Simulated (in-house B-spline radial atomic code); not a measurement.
The neptunium ion Np⁵⁰⁺ in the configuration [Kr] 4d7 (open shells shared over both j by 2j + 1). The calculation used an in-house B-spline radial code at this level: Dirac-Coulomb RPBE, spherical fractional occupations, Fermi nucleus, basis-set limit.

Wanted: the number of electrons inside radius r (solid) and the radial density 4πr²ρ (dashed).

The count levels off at 43 electrons. Half of them lie within 0.141 bohr, 90 % within 0.364 bohr and 99 % within 0.519 bohr. The radial density has minima at 0.018, 0.074 and 0.22 bohr, where the count stands at 2.1, 10.9 and 29.3; these part the shells that the density resolves.

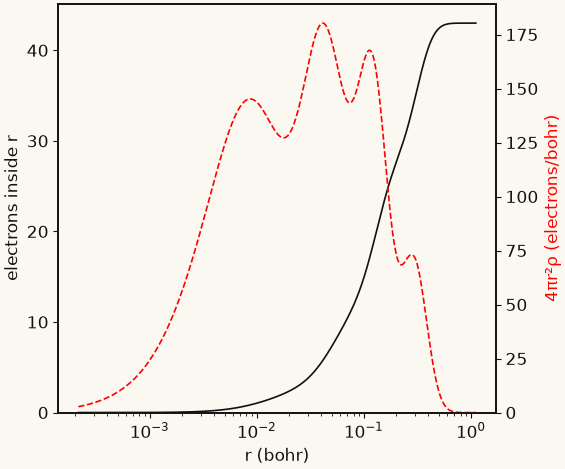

Cost: the run behind this took 0.96 s of wall time on one thread (processor not recorded).
